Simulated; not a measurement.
## Electronic structure of CH5PSSi (SMILES C[SiH]1PS1) in real space

The calculation's input:

```
crystal:
  periodic: [false, false, false]
  atoms:
    - {symbol: C, position_ang: [-0.200620, 0.895324, -0.920819]}
    - {symbol: Si, position_ang: [0.221545, -0.748985, -0.165874]}
    - {symbol: P, position_ang: [0.789226, -0.957875, 1.960403]}
    - {symbol: S, position_ang: [-1.136929, -1.623011, 1.182912]}
    - {symbol: H, position_ang: [-0.877367, 0.760874, -1.768184]}
    - {symbol: H, position_ang: [-0.687316, 1.534284, -0.182510]}
    - {symbol: H, position_ang: [0.702355, 1.394111, -1.281513]}
    - {symbol: H, position_ang: [0.867761, -1.684733, -1.114552]}
    - {symbol: H, position_ang: [0.409844, 0.383710, 2.273138]}
basis:
  gaussian: {orbitals: def2-TZVPP}
hamiltonian: {xc: pbe0, dispersion: d4}
output: {orbitals: {seedname: orbitals}}
```

Launched as:

```sh
dft run in.yaml --threads 2 --pin off --events-out ev --progress --plain --max-ram 4352MiB
```

Geometry: PBE0-D4/def2-TZVP.

The calculation used an electronic-structure code, RKS PBE0-D4/def2-TZVPP.

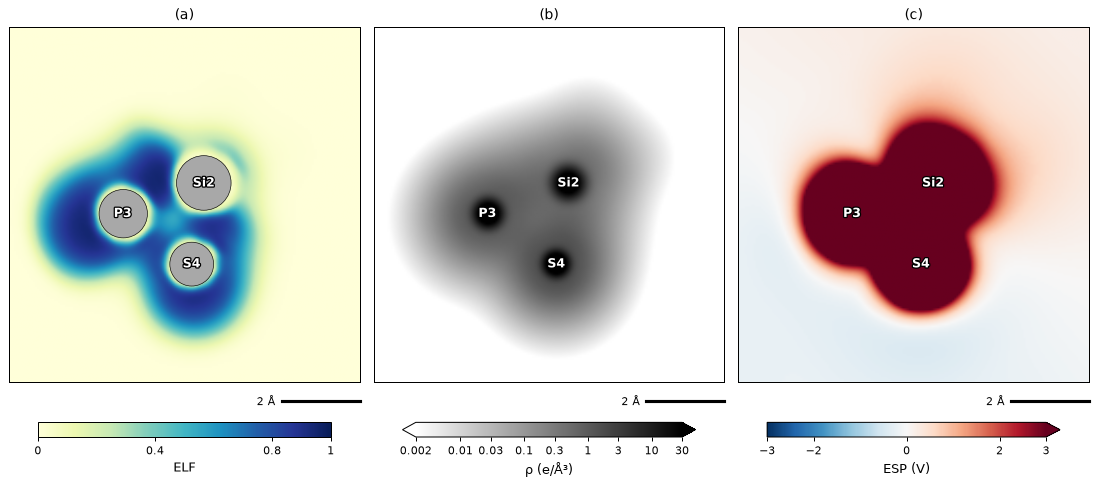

Figure 1. (a) electron localisation function; (b) total electron density; (c) molecular electrostatic potential on the plane of atoms P3, Si2 and S4. Grey discs cover the atomic cores in the ELF map.

Question: What do the fields say about this system?

Answer:
- The plane passes through Si, P and S nuclei.
- Si–S (2.10 Å): the density is about 0.83 e/Å³ at the midpoint; the ELF peaks at about 0.85 between the atoms (a covalent bond).
- P–S (2.18 Å): the density is about 0.77 e/Å³ at the midpoint; the ELF peaks at about 0.80 between the atoms (localised, covalent bonding).
- Si–P (2.21 Å): the density is about 0.71 e/Å³ at the midpoint; the ELF peaks at about 0.90 between the atoms, as expected for a covalent bond.
- The ELF also peaks beside S4 and P3, away from the bonds: lone-pair regions.
- In this plane, outside the dense part of the molecule, the potential is most negative (−0.4 V) near S4.

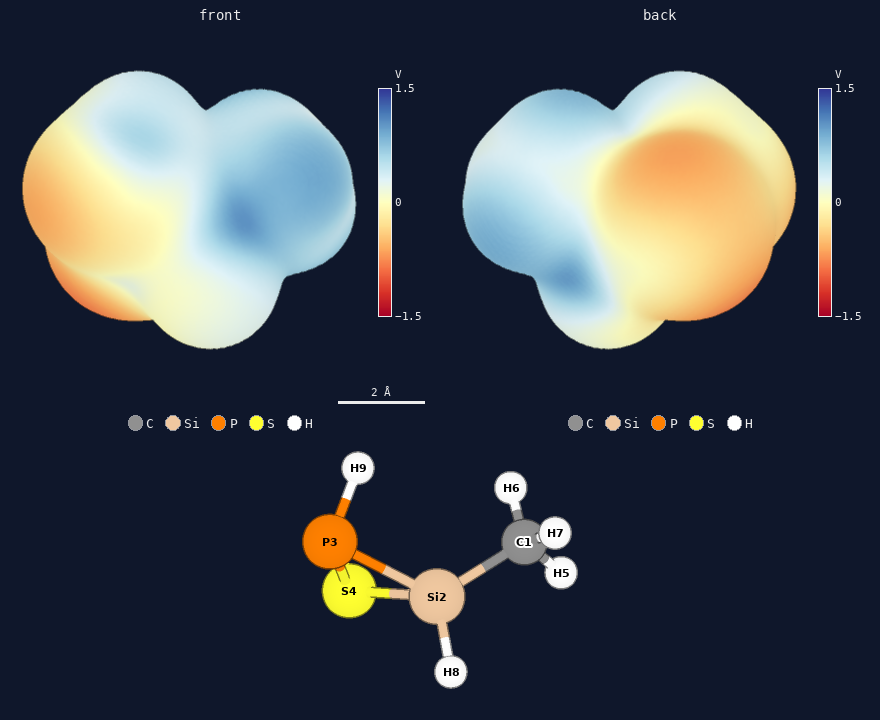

Figure 2. The electrostatic potential painted on the density surface at 0.001 e/bohr³, seen from the front and from behind; red is negative and blue positive. The bare structure is drawn below in the same view.

Question: Describe the electrostatic potential map.

Answer: The most negative region (about −0.8 V, or −18 kcal/mol for a unit charge) lies over S4, the most positive (about +1.0 V, or +23 kcal/mol for a unit charge) over Si2.

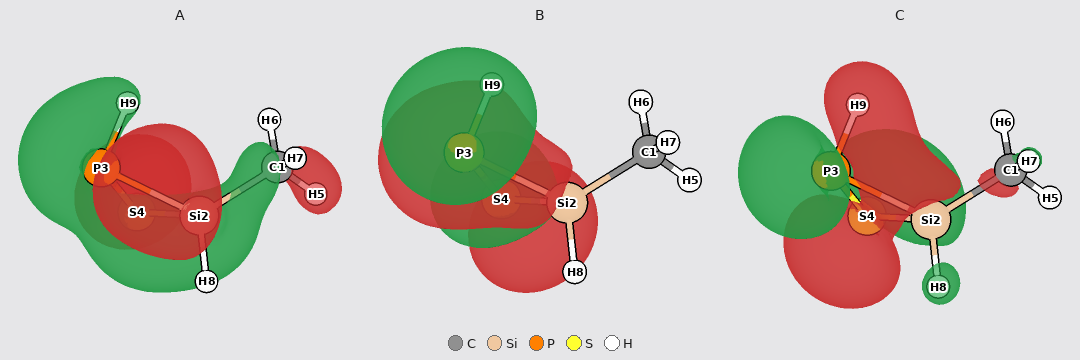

Figure 3. Three frontier orbitals at ±0.08 Å⁻³ᐟ² (green and red are the two phases), in no order.

Question: Which picture is the HOMO−1, the HOMO and the LUMO?

Answer: A is the HOMO−1 (−7.45 eV). Its weight (Hirshfeld) is mainly on P3 (about 35 %), S4 (about 35 %) and Si2 (about 25 %); π-antibonding (π*) across P3–S4. C is the HOMO (−6.87 eV). By Hirshfeld shares it lies mainly on S4 (about 55 %), P3 (about 30 %) and Si2 (about 10 %); π-antibonding (π*) across S4–P3. B is the LUMO (−0.70 eV). Its weight (Hirshfeld) is mainly on P3 (about 55 %), S4 (about 35 %) and Si2 (about 5 %).

Question: What is the HOMO–LUMO gap?

Answer: 6.17 eV between the orbital energies.

The PBE0-D4/def2-TZVPP single point behind this (9 atoms in its input) took 4.8 s on 2 threads of Arm Neoverse V2. The host was shared, so the time is rough. The program was a development build.
